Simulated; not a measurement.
Consider Pd wire along [110], 8 atoms a period.

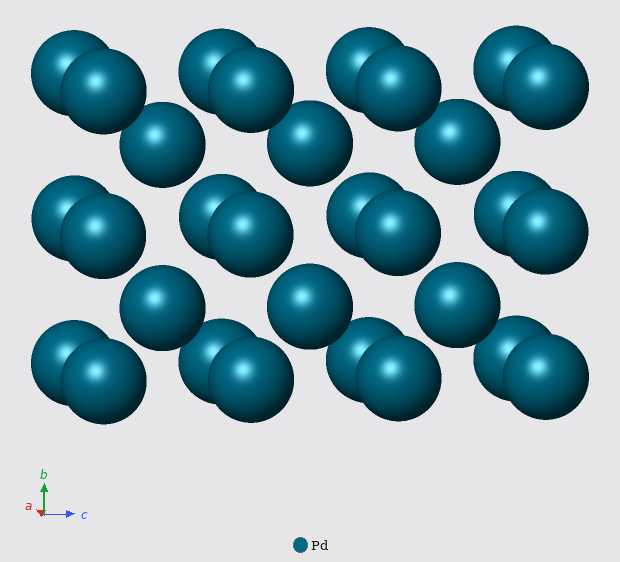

The structure (palladium blue). 1×1×3 cells are drawn. Some periodic images of atoms are drawn too.

The cell holds 8 atoms: 8 Pd. Its edges and angles: a = 10.740 Å, b = 12.372 Å, c = 2.647 Å, α = 90.0°, β = 90.0°, γ = 90.0°. Vacuum lies along a and b. The structure's axis is c.

```xyz
8
Lattice="10.7400 0.0000 0.0000 0.0000 12.3720 0.0000 0.0000 0.0000 2.6468" Properties=species:S:1:pos:R:3
Pd    3.3069    8.7753    0.0000
Pd    3.3816    6.1860    0.0000
Pd    7.4331    8.7753    0.0000
Pd    7.3584    6.1860    0.0000
Pd    5.3700    4.7274    1.3234
Pd    5.3700    7.6446    1.3234
Pd    3.3069    3.5967    0.0000
Pd    7.4331    3.5967    0.0000
```

Method: DFT PBE, plane waves, PAW; bands of a perfect wire; PAW set soft_1. Settings: cutoff 420 eV, 1×1×31 k-mesh, smearing width 0.05 eV, PAW set soft 1.

Question: Predict the electronic bands.

An even count of 144 valence electrons could fill 72 bands, but bands overlap in energy here, so the system is a metal. Of the bands kept, 8 cross the Fermi level on this path.

The electronic bands at the labelled points (eV, zero at the Fermi level):

| point | band 69 | band 70 | band 71 | band 72 | band 73 | band 74 | band 75 | band 76 |
| --- | --- | --- | --- | --- | --- | --- | --- | --- |
| Γ | -0.33 | -0.21 | -0.11 | -0.07 | 0.05 | 0.06 | 0.12 | 0.20 |
| Z | 0.03 | 0.17 | 0.60 | 0.61 | 2.70 | 3.05 | 3.28 | 4.11 |

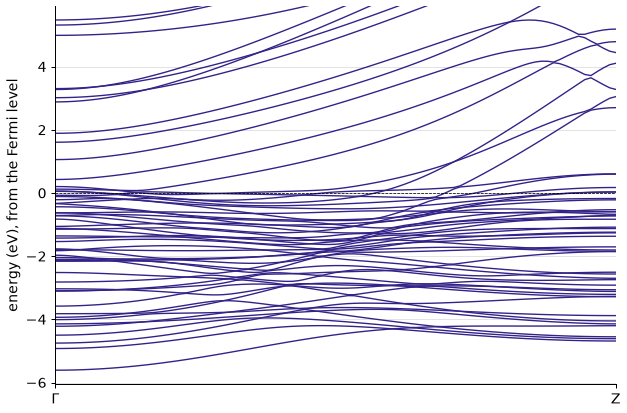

Electronic bands along the path.

Run time: 22 s on 4 threads of Intel Xeon Platinum 8375C at 2.90GHz (Ice Lake), shared host (SCF, bands and DOS, PBE, Pd, 8 atoms, k-mesh 1×1×31, cutoff 420 eV).

[Logs are printed without paths, hosts, clocks, repeated set-up lines and the standing remarks that a program may print on its own settings, such as how far it seeks lower states.]

[Hosts, paths, dates, database ids (printed as entryN), source tags and the programs' standing remarks are cut or masked in the printed files.]
